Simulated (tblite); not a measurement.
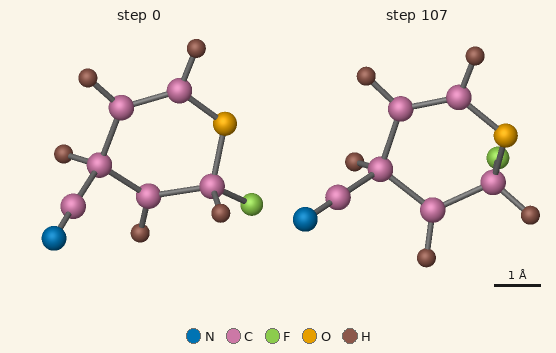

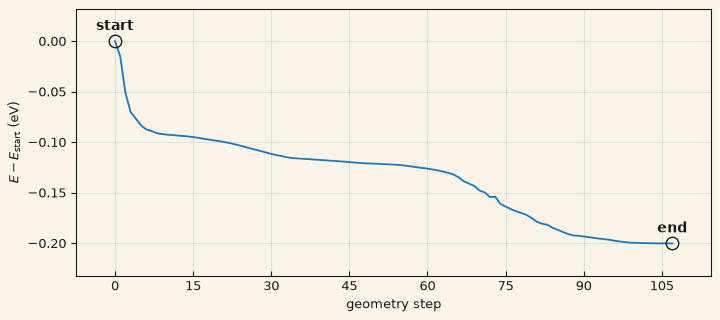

First and last geometry of a relaxation of C6H5FNO (multiplicity 2), with the history of the run. A ball-and-stick model, seen at a tilt.

Method: GFN2-xTB geometry optimisation, gas phase in tblite. 

Read the history and describe the run.

Answer. It converged. The atom that moves furthest after the best rigid fit is the F atom (1.34 Å). Largest moves by element: F 1.34 Å, H 1.20 Å, N 0.74 Å, C 0.61 Å, O 0.53 Å. Some distances before and after: C–F 1.357 → 1.420 Å, C–O 1.434 → 1.384 Å, C–C 1.484 → 1.454 Å, C–C 1.499 → 1.472 Å. Bond angles that change, for instance: F–C–H 107.8° → 104.5°, C–C–H 107.5° → 110.6°, C–C–H 110.8° → 113.5°. After 107 geometry steps the energy has fallen by 0.200 eV. The run took 0.51 s on 1 thread of Arm Neoverse V2, with other jobs on the host.

| step | E − E(0), eV |
| --- | --- |
| 0 | 0.0000 |
| 1 | -0.0152 |
| 2 | -0.0512 |
| 3 | -0.0703 |
| 4 | -0.0767 |
| 5 | -0.0834 |
| 6 | -0.0875 |
| 7 | -0.0889 |
| 8 | -0.0910 |
| 9 | -0.0920 |
| 10 | -0.0925 |
| 15 | -0.0949 |
| 20 | -0.0990 |
| 25 | -0.1047 |
| 30 | -0.1116 |
| 36 | -0.1164 |
| 41 | -0.1182 |
| 46 | -0.1202 |
| 51 | -0.1216 |
| 56 | -0.1234 |
| 61 | -0.1271 |
| 66 | -0.1349 |
| 71 | -0.1498 |
| 76 | -0.1662 |
| 81 | -0.1787 |
| 87 | -0.1909 |
| 92 | -0.1947 |
| 97 | -0.1983 |
| 102 | -0.1999 |
| 107 | -0.2003 |
